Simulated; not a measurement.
**Run report: HS (charge +1), single-point calculation**

- system: HS, charge +1
- method: MP2/aug-cc-pVDZ, UHF

The geometry was optimised with MP2/aug-cc-pVDZ.

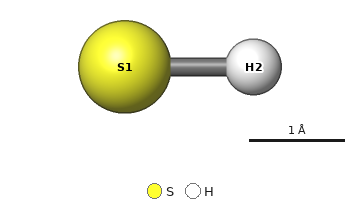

*The structure as given in the input (ball-and-stick view, seen at a tilt; atoms are numbered from 1 in the order of the input).*

Input file:
```yaml
crystal:
  periodic: [false, false, false]
  atoms:
    - {symbol: S, position_ang: [0.577938, -0.188914, 0.297197]}
    - {symbol: H, position_ang: [-0.577938, 0.188914, -0.297197]}
basis:
  gaussian:
    orbitals: aug-cc-pVDZ
total_charge: 1
magnetization:
  spin_polarized: true
  initial_magnetization: 0
correlation:
  method: mp2
```

Run on 1 thread of Arm Neoverse V1, 24 GiB of memory available, shared host.

Command:
```bash
dft run input.yaml --threads 1 --pin off --max-ram 3480MiB --events-out events.jsonl --progress --plain --runs-dir runs
```

Output:
```
Functional definition: HF
  name "HF"
  exchange = exact_x
  correlation = 0
367 factors; integrals over basis functions are off by at most 4.1e-4 eV
mean field evaluation 1: about -10820.7989 eV, gradient 4.9e0 eV
mean field evaluation 2: about -10820.7990 eV, gradient 4.9e0 eV
mean field evaluation 4: about -10820.9654 eV, gradient 2.9e-1 eV
mean field evaluation 8: about -10820.9666 eV, gradient 5.4e-7 eV
mean field evaluation 16: about -10820.9666 eV, gradient 1.2e-2 eV
mean field evaluation 32: about -10820.7989 eV, gradient 4.9e0 eV
mean field evaluation 64: about -10822.8190 eV, gradient 5.4e-1 eV
mean field -10822.82212912 eV, -397.7313772729 hartree, gradient 2.3e-6 eV, S^2 1.024675; 8 other end points of the search recorded, 0 dependent functions left out
5 core orbitals not correlated: weight in the atoms' cores, before any rotation towards them, 1.000 or more for the frozen orbitals, at most 0.000 for the correlated occupied ones
reference -10822.82212912 eV, -397.7313772729 hartree; 3, 3 occupied and 28, 28 virtual orbitals, 367 factors
second order -2.36423308 eV of doubles, -0.00000000 eV of singles
Total energy: -10825.18636220 eV, -397.8182612360 hartree
```

Results in brief:

| quantity | value |
| --- | --- |
| outcome | converged |
| total energy | −397.818261 hartree |
| SCF energy | −397.731377 hartree |
| MP2 energy | −397.818261 hartree |
| correlation energy | −0.086884 hartree |
| basis functions | 36 |
| ⟨S²⟩ | 1.025 |
| SCF solution under orbital rotations | stable |
| peak memory | 0.083 GiB |

⟨S²⟩ is 1.02 against 0.00 for a pure state: the solution is spin-contaminated.

The run behind this (2 atoms in its input) took 0.46 s of wall time on one thread of Arm Neoverse V1. The machine was shared, and the program was a development build.
